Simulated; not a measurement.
# Band gap of SnS (rocksalt (001) film, 3 layers) from density functionals to GW

Wanted: a ladder of band gaps for SnS (rocksalt (001) film, 3 layers), from density functionals to G0W0.

Calculated with an electronic-structure code; density functionals, hybrids and G0W0, plane waves, PAW.

## (1) Starting point

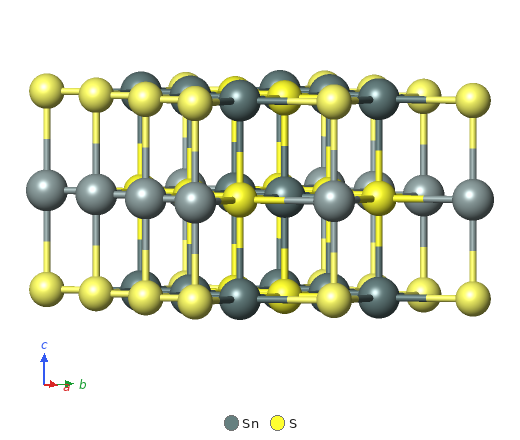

The cell as given, from the side, with the c axis up (tin teal, sulfur yellow). 2×1×1 cells are drawn. Some periodic images of atoms are drawn too.

The cell holds 6 atoms: 3 Sn and 3 S. Its edges and angles: a = 4.101 Å, b = 4.101 Å, c = 34.200 Å, α = 90.0°, β = 90.0°, γ = 90.0°. It derives from SnS. Vacuum lies along c.

The structure was relaxed with PBEsol (ions only). The runs that relaxed it are not among those shown. The Coulomb interaction is cut off across the vacuum.

The logs state that the PAW files were generated under PBE.

## (2) PBEsol on the 6×6×1 mesh

Levels along a band path and on the mesh show where this functional puts the band edges.

This step: DFT, PBEsol, plane waves, PAW; PAW set soft_1.

Input file input.yaml:

```yaml
crystal:
  lattice:
    - [4.1012193309, 0.0, 0.0]
    - [0.0, 4.1012193309, 0.0]
    - [0.0, 0.0, 34.2]
  atoms:
    - { symbol: Sn, position: [0.0, 0.0, 0.4192898877] }
    - { symbol: S, position: [0.5, 0.5, 0.4193366092] }
    - { symbol: Sn, position: [0.5, 0.5, 0.5] }
    - { symbol: S, position: [0.0, 0.0, 0.5] }
    - { symbol: Sn, position: [0.0, 0.0, 0.5807101123] }
    - { symbol: S, position: [0.5, 0.5, 0.5806633908] }
  periodic: [true, true, false]
kpoints:
  mp_grid: { grid: [6, 6, 1] }
  band_path:
    path: [[0, 0, 0], [0.5, 0, 0], [0.5, 0.5, 0], [0, 0.5, 0], [0, 0, 0]]
    npoints: 10
hamiltonian:
  xc: pbesol
  pseudopotentials: { kind: paw, paw: { folder: soft_1 }, xc_functional: pbe }
scf:
  occupations: { method: fermi_dirac, width: 0.02 }
  n_extra_bands: 6
output:
  eigenvalues: true
  write_density: true
  write_potential: true
  elf: true
  volumetric_format: npy
```

Launch:

```bash
dft run input.yaml --threads 8 --pin off --max-ram 17510MiB --backend cpu --events-out ev --progress --plain --runs-dir out
```

Numbers of over 12 decimals in the logs are rounded to 6 here.

Log:

```text
scf.n_extra_bands = 6 over 30 filled bands (N_el = 60.0): the run solves 36 bands
Engine: dft, aarch64-unknown-linux-gnu
Pseudopotentials: kind: paw
Pseudopotential: Sn, paw, valence charge 14, recommended cutoff 420 eV (normal), soft_1/Sn.paw
Pseudopotential: S, paw, valence charge 6, recommended cutoff 420 eV (normal), soft_1/S.paw
Functional definition: PBEsol
  exchange = pbesol_x
  correlation = pbesol_c
Crystal: 6 atoms, lattice volume = 575.244 Å³
Basis set: ecut = 420 eV, 11283 PW (Γ)
Bands: 36, of which v1, the nominal top of the filled ones, is band 30 counted from 1 (29 counted from 0)
Symmetry: 16 space group operations
Space group: P4/mmm (ITA 123), of the structure as read, at distance tolerance 8.3e-5 Å
k-points: 10 of 36
Non-local potential: Sn, projectors of the file, l = 0: 2, l = 1: 2, l = 2: 2, l = 3: 1
Non-local potential: S, projectors of the file, l = 0: 2, l = 1: 2, l = 2: 1
PAW form: soft (Blöchl's): semilocal exchange-correlation on the pseudo side does not see the compensation charge
PAW frozen core: Sn, regenerated for the run's functional, and the local potential with it (the file was generated under x = pbe(κ = 0.804, μ = 0.219515), c = pbe(β = 0.066725))
PAW frozen core: S, regenerated for the run's functional, and the local potential with it (the file was generated under x = pbe(κ = 0.804, μ = 0.219515), c = pbe(β = 0.066725))
PAW one-centre angular grid: Sn, 590 points (default); XC on 64 Gauss nodes
PAW one-centre angular grid: S, 110 points (default); XC on 64 Gauss nodes
Initial density: superposition of atomic densities (neutral atoms: chi_scale 0, normalization atom)
Initial wavefunctions: pseudopotential atomic-orbital guess
Functional: x = pbesol(κ = 0.804, μ = 0.123457), c = pbesol(β = 0.046)
SCF iter   1: F=—  HF=-20507.372953 eV  |F-HF|=—  |Δ(HF+E_count)|=         —  Δρ=1.65e-2  dr2=3.86e0  ethr=3.10e-3  ⟨swp⟩=18.7  Hψ=2611  notcnv=0
preconditioner: auto → Resta (q_TF=auto, 1.872 Å⁻¹)  ε∞=1.6  [insulator: Δε(μ)=0.523 eV  Ē_g=15.823 eV  σ=0.020 eV  W_gap=1.00  n_scr=64 (ndim 8)  ℏωp=12.0 eV  f_vac=0.703  D(μ)=0.00/eV (n_scr^D=0)  ε∞_Penn≈1.6  vacuum switching on, ρ_ref=1.8e-2 e/Å³]
SCF iter   2: F=—  HF=-20506.310520 eV  |F-HF|=—  |Δ(HF+E_count)|=    1.06e0  Δρ=7.02e-3  dr2=2.70e-1  ethr=3.10e-3  ⟨swp⟩=4.2  Hψ=775  notcnv=0  defer=13
SCF iter   3: F=—  HF=-20506.262594 eV  |F-HF|=—  |Δ(HF+E_count)|=   4.79e-2  Δρ=2.95e-3  dr2=4.99e-2  ethr=4.50e-4  ⟨swp⟩=3.5  Hψ=676  notcnv=0  defer=13
SCF iter   4: F=—  HF=-20506.266807 eV  |F-HF|=—  |Δ(HF+E_count)|=   4.21e-3  Δρ=1.05e-3  dr2=4.88e-2  ethr=8.32e-5  ⟨swp⟩=4.6  Hψ=728  notcnv=0  defer=13
SCF iter   5: F=—  HF=-20506.259430 eV  |F-HF|=—  |Δ(HF+E_count)|=   7.38e-3  Δρ=3.43e-4  dr2=8.43e-4  ethr=8.14e-5  ⟨swp⟩=3.8  Hψ=579  notcnv=0  defer=13
SCF iter   6: F=—  HF=-20506.259632 eV  |F-HF|=—  |Δ(HF+E_count)|=   2.02e-4  Δρ=2.44e-4  dr2=2.34e-4  ethr=1.40e-6  ⟨swp⟩=3.1  Hψ=803  notcnv=0  defer=13
SCF iter   7: F=—  HF=-20506.259666 eV  |F-HF|=—  |Δ(HF+E_count)|=   3.34e-5  Δρ=1.34e-4  dr2=1.20e-4  ethr=3.90e-7  ⟨swp⟩=3.0  Hψ=778  notcnv=0  defer=13
SCF iter   8: F=—  HF=-20506.259625 eV  |F-HF|=—  |Δ(HF+E_count)|=   4.12e-5  Δρ=4.58e-5  dr2=1.41e-5  ethr=2.01e-7  ⟨swp⟩=2.3  Hψ=635  notcnv=0  defer=13
SCF iter   9: F=—  HF=-20506.259735 eV  |F-HF|=—  |Δ(HF+E_count)|=   1.10e-4  Δρ=7.83e-6  dr2=5.44e-7  ethr=2.35e-8  ⟨swp⟩=2.8  Hψ=748  notcnv=0  defer=13
SCF iter  10: F=-20506.259735 eV  HF=-20506.259735 eV  |F-HF|=1.33e-8  |Δ(HF+E_count)|=   4.08e-8  Δρ=2.46e-6  dr2=3.16e-8  ethr=1.67e-10  ⟨swp⟩=18.4  Hψ=1721  notcnv=0
SCF 1 converged in 10 iterations: F = -20506.259735 eV  dr2 = 3.16e-8
[...]
NSCF: frozen V_eff on 41 k-points
WARN: The output density's exchange-correlation potential varies sharply where the density is thin. Do not read a vacuum level from v_tot or v_xc, or from such a field of the output density. On a cell that repeats whose density bears no net charge and no dipole along the vacuum's axis use v_es (v_loc + v_h of the components); under efield.dipole_correction with no amplitude use v_es + v_field, which holds any externa [...]
SCF converged after 10 iterations
Free energy (F): -20506.259735 eV
Harris-Foulkes:  -20506.259735 eV  (|F-HF|=1.33e-8)
Internal energy: -20506.259708 eV  (E = F + TS)
E sigma→0 (E₀):  -20506.259722 eV
Entropy (-TS):   -0.000026 eV (-0.004 meV/atom)
Fermi energy:    -3.961539 eV
--- Per-component energies (eV) ---
  E_band       = -1070.533543
  E_kinetic    = 811.186274
  E_local      = -117850.412506  (includes V_loc(G=0)·N_el)
  E_nonlocal   = 545.647709
  E_hartree    = 58449.970727
  E_xc         = -636.305516
  E_vxc        = -485.814429  (∫ρ·V_xc dr)
  E_paw        = -14659.085067  (= ΣΔE_a)
  E_vpaw       = -991.068118  (= ΣTr[D̂ρ^β])
  E_aug_tail   = 0.000866  (compensation charges beyond the density's cutoff)
  E_ewald      = 52831.697438
  E_core_change = 1.040367  (= ΣΔE_core)
  E_smearing   = -0.000026  (= −TS)
  E_closure    = 0.000000  (closes the sum)
  Σ components = -20506.259735   (vs F -20506.259735, Δ=0.00e0)
--- Band table (eV; the first three rows and the last of 10) ---
  k-point 0: bands = [... 26 lower, -6.8348, -6.8348, -6.2147, -5.9521, -2.2126, -2.0984, -1.1924 (-1.1924°), -0.2027 (-0.2250°), ... 2 higher]
  k-point 1: bands = [... 26 lower, -6.6907, -6.3207, -5.9035, -5.7241, -2.5739, -2.0168, -0.9920, -0.9813, ... 2 higher]
  k-point 2: bands = [... 26 lower, -6.4228, -5.4844, -5.2677, -4.5995, -3.4840, -2.5534, -2.4722, -2.1860, ... 2 higher]
  k-point 9: bands = [... 26 lower, -8.3216, -7.3541, -7.1408, -5.1956, -2.6607, -0.6562, -0.6562, -0.4484, ... 2 higher]
  ° read free of the cell's end (the report's vacuum.weakly_bound_levels)
```

Run time: 6 s. Hardware: 8 threads of Arm Neoverse V1, shared host; peak memory 1.3 GiB.

Reading the cycles: dr2 is the Hartree energy of the density residual (eV), the measure of convergence; HF is the Harris–Foulkes estimate of the energy, which meets the free energy F at convergence.

Numbers from this step:

```yaml
filled_bands: 30
gap: 0.2725 eV
valence_top_at: k = (0.450, 0.000, 0.000)
conduction_bottom_at: X
least_direct_gap: 0.2894 eV
cell_height: 34.2 Å
thickness_between_outer_atoms: 5.521 Å
ionisation_potential_top_face: 4.089 eV
electron_affinity_top_face: 3.817 eV
```

Over mesh and path the gap is 0.273 eV, from k = (0.450, 0.000, 0.000) to k = (0.500, 0.000, 0.000). The least direct gap found is 0.289 eV, at k = (0.500, 0.000, 0.000). The program's warnings for this run: xc potential rough in thin density.

## (3) PBEsol+SOC on the 6×6×1 mesh

This run has two-component orbitals with spin-orbit coupling.

This step: DFT, PBEsol with spin-orbit coupling, plane waves, PAW; PAW set soft_1.

Edit input.yaml of step 2 so:

```diff
@@ -16,15 +16,19 @@
   band_path:
-    path: [[0, 0, 0], [0.5, 0, 0], [0.5, 0.5, 0], [0, 0.5, 0], [0, 0, 0]]
-    npoints: 10
+    path:
+      - [0.0, 0.0, 0.0]
+      - [0.5, 0.0, 0.0]
+      - [0.5, 0.5, 0.0]
+      - [0.0, 0.5, 0.0]
+      - [0.45, 0.0, 0.0]
+    npoints: 1
 hamiltonian:
   xc: pbesol
-  pseudopotentials: { kind: paw, paw: { folder: soft_1 }, xc_functional: pbe }
+  pseudopotentials: { kind: paw_fr, paw: { folder: soft_1 }, xc_functional: pbe }
 scf:
   occupations: { method: fermi_dirac, width: 0.02 }
-  n_extra_bands: 6
+  n_extra_bands: 12
+magnetization:
+  noncollinear: true
+  spin_orbit: true
 output:
   eigenvalues: true
-  write_density: true
-  write_potential: true
-  elf: true
-  volumetric_format: npy
```

Log:

```text
[...]
non-collinear run that drives no moment, with spin-orbit: no starting moment large enough to seed its density (crystal.atoms[].spin), no starting occupations that ask for one, no magnetisation constraint and no magnetic field, so the semilocal B_xc is pinned to zero
Crystal: 6 atoms, lattice volume = 575.244 Å³
Basis set: ecut = 420 eV, 11283 PW (Γ)
Bands: 72, of which v1, the nominal top of the filled ones, is band 60 counted from 1 (59 counted from 0)
Symmetry: 16 space group operations + 16 with time reversal
[...]
k-points: 10 of 36
Projection manifold: j_resolved (fully-relativistic pseudo-atomic orbitals)
[...]
SCF iter   1: F=—  HF=-20513.602017 eV  |F-HF|=—  |Δ(HF+E_count)|=         —  Δρ=1.64e-2  dr2=3.83e0  dr2_m=0.00e0 (ungated)  ethr=3.10e-3  |M|=0.00e0 ∫|m|=0.00e0 μB  |m|>n=0.0e0 m-floor=0.0e0 τ_xc=0.0e0  β_m=0.30  ⟨swp⟩=14.7  Hψ=2633  notcnv=0  defer=2
[...]
site 3: m = (+0.0000, +0.0000, +0.0000) μB, |m| = 0.0000 μB  (R = 1.14 Å)
  site 4: m = (+0.0000, +0.0000, +0.0000) μB, |m| = 0.0000 μB  (R = 1.14 Å)
  site 5: m = (+0.0000, +0.0000, +0.0000) μB, |m| = 0.0000 μB  (R = 1.14 Å)
Free energy (F): -20512.512027 eV
[...]
Internal energy: -20512.511726 eV  (E = F + TS)
E sigma→0 (E₀):  -20512.511877 eV
Entropy (-TS):   -0.000301 eV (-0.050 meV/atom)
Fermi energy:    -4.019849 eV
[...]
--- Band table (eV; the first three rows and the last of 10) ---
  k-point 0: bands = [... 56 lower, -6.2201, -6.2201, -5.9535, -5.9535, -2.2333, -2.2333, -2.1268, -2.1268, ... 8 higher]
  k-point 1: bands = [... 56 lower, -5.9140, -5.9140, -5.7212, -5.7212, -2.6019, -2.6019, -2.0597, -2.0597, ... 8 higher]
  k-point 2: bands = [... 56 lower, -5.2770, -5.2770, -4.6041, -4.6041, -3.5237, -3.5237, -2.6329, -2.6329, ... 8 higher]
  k-point 9: bands = [... 56 lower, -7.1397, -7.1397, -5.2015, -5.2015, -2.6824, -2.6824, -0.6567, -0.6567, ... 8 higher]
  ° read free of the cell's end (the report's vacuum.weakly_bound_levels)
[key lines of the parts left out:]
SCF converged after 10 iterations
Magnetization: |M| = 0.0000 μB,  M = (+0.0000, +0.0000, +0.0000) μB
```

It took 26 s on 8 threads; peak memory 4 GiB.

This step gave:

| Property | Result |
| --- | --- |
| gap | 0.1744 eV |
| valence top at | X |
| conduction bottom at | X |
| least direct gap | 0.1744 eV |
| cell height | 34.2 Å |
| thickness between outer atoms | 5.521 Å |
| ionisation potential (top face) | 4.107 eV |
| electron affinity (top face) | 3.933 eV |

Over mesh and listed points the gap is 0.174 eV, direct, at k = (0.500, 0.000, 0.000). PBEsol+SOC against PBEsol: 0.174 − 0.273 = −0.099 eV. Mesh, set of files and cutoff are the same, but the valence top lies at another k point, so this need not be the shift of one pair of states. The spin-orbit run sees mesh and listed points alone, so its gap is an upper bound: the coupling can move an edge off these points, and the change over the zone, its sign included where it is small, is not known.

## (4) HSE06 on the 4×4×1 mesh

HSE06 mixes in a quarter of exact exchange at short range.

This step: DFT, HSE06, plane waves, PAW; PAW set soft_1.

Edit input.yaml of step 3 so:

```diff
@@ -14,3 +14,3 @@
 kpoints:
-  mp_grid: { grid: [6, 6, 1] }
+  mp_grid: { grid: [4, 4, 1] }
   band_path:
@@ -24,11 +24,12 @@
 hamiltonian:
-  xc: pbesol
-  pseudopotentials: { kind: paw_fr, paw: { folder: soft_1 }, xc_functional: pbe }
+  xc: hse06
+  pseudopotentials: { kind: paw, paw: { folder: soft_1 } }
 scf:
-  occupations: { method: fermi_dirac, width: 0.02 }
-  n_extra_bands: 12
-magnetization:
-  noncollinear: true
-  spin_orbit: true
+  occupations: { method: fixed }
+  n_extra_bands: 6
 output:
   eigenvalues: true
+  write_density: true
+  write_potential: true
+  elf: true
+  volumetric_format: npy
```

Log:

```text
[...]
davidson cushion auto → on  (no smearing: the cushion is to keep the highest requested band from converging to the state above it; pin scf.eigensolver.cushion to override)
Crystal: 6 atoms, lattice volume = 575.244 Å³
Basis set: ecut = 420 eV, 11283 PW (Γ)
Bands: 36, of which v1, the nominal top of the filled ones, is band 30 counted from 1 (29 counted from 0)
Symmetry: 16 space group operations
[...]
k-points: 6 of 16
[...]
k-point 0: bands = [... 26 lower, -7.4282, -7.4282, -6.6002, -6.4037, -1.8666, -1.7915, -0.7799, -0.1353, ... 2 higher]
  k-point 1: bands = [... 26 lower, -7.1204, -6.2656, -5.9424, -5.4043, -2.6700, -1.5359, -1.3321, -1.2842, ... 2 higher]
  k-point 2: bands = [... 26 lower, -6.8534, -4.9591, -4.4575, -4.1686, -3.4889, -3.3575, -2.7674, -2.7348, ... 2 higher]
  k-point 5: bands = [... 26 lower, -9.0324, -8.0128, -7.6406, -5.5743, -2.2730, -0.1999, -0.1999, 0.0949, ... 2 higher]
  the weakly bound empty levels are not read free of the cell's end (exact_exchange)
[key lines of the parts left out:]
Free energy (F): -20794.504032 eV
Fermi energy:    -4.168554 eV
```

Run time: 74 s. Hardware: 8 threads; peak memory 8.1 GiB.

This step gave:

| Item | Value |
| --- | --- |
| gap | 0.6660 eV |
| valence top at | k = (0.450, 0.000, 0.000) |
| conduction bottom at | X |
| least direct gap | 0.6796 eV |
| ionisation potential (top face) | 4.155 eV |
| electron affinity (top face) | 3.489 eV |
| exact-exchange fraction | 0.25 |

Over mesh and listed points the gap is 0.666 eV, from k = (0.450, 0.000, 0.000) to k = (0.500, 0.000, 0.000). The least direct gap found is 0.680 eV, at k = (0.500, 0.000, 0.000). On the 4×4×1 mesh alone the same run gives 0.680 eV, so that mesh misses an edge of HSE06: 0.680 − 0.666 = +0.014 eV. HSE06 against PBEsol: 0.666 − 0.273 = +0.393 eV. The runs also differ in mesh (6×6×1 and 4×4×1) and occupations, so how much of this comes from the functional alone is not known. The program's warnings for this run: xc potential rough in thin density.

## (5) G0W0@PBEsol, 4×4×1 mesh, 461 empty bands, screening to 50 eV, PAW set soft_1 files

G0W0 replaces the xc potential by a self-energy built once from the orbitals of the start. Levels are corrected in the window of bands that the input names, at points of the mesh.

This step: G0W0 on PBEsol, plane waves, PAW; PAW set soft_1.

Input file input.yaml:

```yaml
crystal:
  lattice:
    - [4.1012193309, 0.0, 0.0]
    - [0.0, 4.1012193309, 0.0]
    - [0.0, 0.0, 34.2]
  atoms:
    - { symbol: Sn, position: [0.0, 0.0, 0.4192898877] }
    - { symbol: S, position: [0.5, 0.5, 0.4193366092] }
    - { symbol: Sn, position: [0.5, 0.5, 0.5] }
    - { symbol: S, position: [0.0, 0.0, 0.5] }
    - { symbol: Sn, position: [0.0, 0.0, 0.5807101123] }
    - { symbol: S, position: [0.5, 0.5, 0.5806633908] }
  periodic: [true, true, false]
kpoints:
  mp_grid: { grid: [4, 4, 1] }
hamiltonian:
  xc: pbesol
  pseudopotentials: { kind: paw, paw: { folder: soft_1 }, xc_functional: pbe }
scf:
  occupations: { method: fixed }
  convergence: { dr2_threshold: 1.0e-10 }
gw:
  n_empty_bands: 461
  ecut_chi: 50.0
  qp_bands: [v2, c2]
  qp_kpoints: band_edges
  screening: { model: contour_deformation }
```

Log:

```text
[...]
Crystal: 6 atoms, lattice volume = 575.244 Å³
Basis set: ecut = 420 eV, 11283 PW (Γ)
Bands: 36, of which v1, the nominal top of the filled ones, is band 30 counted from 1 (29 counted from 0)
Symmetry: 16 space group operations
[...]
k-points: 6 of 16
[...]
2    31     -3.8132    -8.0870    -3.3028   -11.6161  0.6599    -3.5778    -3.5869  root
     2    32     -3.6694    -9.1036    -3.1883   -12.5591  0.6579    -3.3880    -3.4022  root
     3    29     -5.2113   -15.8608     1.3920   -14.5953  0.6282    -5.0870    -5.0849  root
     3    30     -4.8826   -15.8597     1.2204   -14.8139  0.6446    -4.7116    -4.7079  root
     3    31     -2.9927    -8.7892    -3.4006   -12.4500  0.6478    -2.7185    -2.7325  root
     3    32     -2.8008    -8.5184    -3.4845   -12.2897  0.6459    -2.5007    -2.5141  root
[key lines of the parts left out:]
SCF converged after 12 iterations
Free energy (F): -20506.239830 eV
Fermi energy:    -4.095605 eV
```

The job ended after 79 s (8 threads; peak memory 5.9 GiB).

This step gave:

* bands summed: 491
* plane waves in the screening matrix: 491
* G0W0 gap over the corrected points: 0.2567 eV
* k of the valence top: 0, -0.5, 0
* k of the conduction bottom: 0, -0.5, 0
* starting gap on the mesh: 0.2824 eV
* Z at the valence top: 0.6534
* Z at the conduction bottom: 0.6599
* least direct G0W0 gap over the corrected points: 0.2567 eV

Over 3 of 6 irreducible mesh points the G0W0 gap is 0.257 eV, direct, at k = (0.000, -0.500, 0.000). The PBEsol gap of this run on the mesh is 0.282 eV. The two states that bound the G0W0 gap lie that far apart at the start, so the correction of the gap is 0.257 − 0.282 = −0.025 eV.

(Continued in part 2 of 2.)

[Paths, hosts, dates, memory and timing lines, banners, echoed tables and standing remarks are left out of the program output.]

[Logs are printed without paths, hosts, clocks, repeated set-up lines and the standing remarks that a program may print on its own settings, such as how far it seeks lower states.]

[Runs of the session that timed out or met a known fault of the program may be left out.]

[Cells called generated may have been cut or substituted from an entry of the Crystallography Open Database or the Materials Project.]

[Hosts, paths, dates, database ids (printed as entryN), source tags and the programs' standing remarks are cut or masked in the printed files.]
